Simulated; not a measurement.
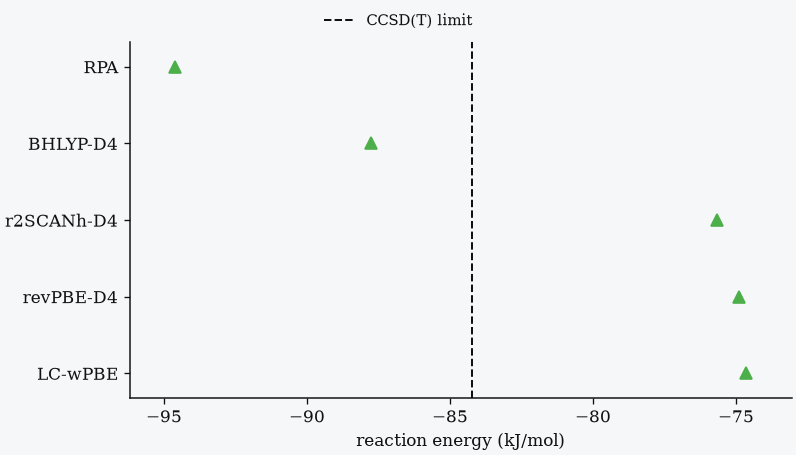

Electronic reaction energy of C₂H₁₀BNSi (CB(C)[SiH2]N) → C₂H₁₀BNSi (BN(C)[SiH2]C) (SMILES in brackets) at several levels (functionals in def2-TZVPP unless a basis is named), isolated molecules at PBE0-D4 triple-zeta geometries, minima by their frequencies, no zero-point or thermal terms. The line is frozen-core CCSD(T) at the basis limit (MP2 extrapolated from triple and quadruple zeta, plus CCSD(T) less MP2 in a smaller set). RPA holds a correlation term that converges slowly with the basis, so part of the distance to the limit is basis error. No dispersion term is added to LC-wPBE.

### What do zero-point energy and temperature add?

Zero-point change 4.3 kJ/mol; at 298.15 K and 1 bar the CCSD(T) limit plus thermal terms gives an enthalpy of reaction of −84.1 and a free energy of −73.4 kJ/mol (harmonic PBE0-D4 modes, ideal gas).

### What range do the values span, the line included?

From −94.6 kJ/mol (RPA) to −74.6 kJ/mol (LC-wPBE).

Caveats: one conformer of each flexible molecule.
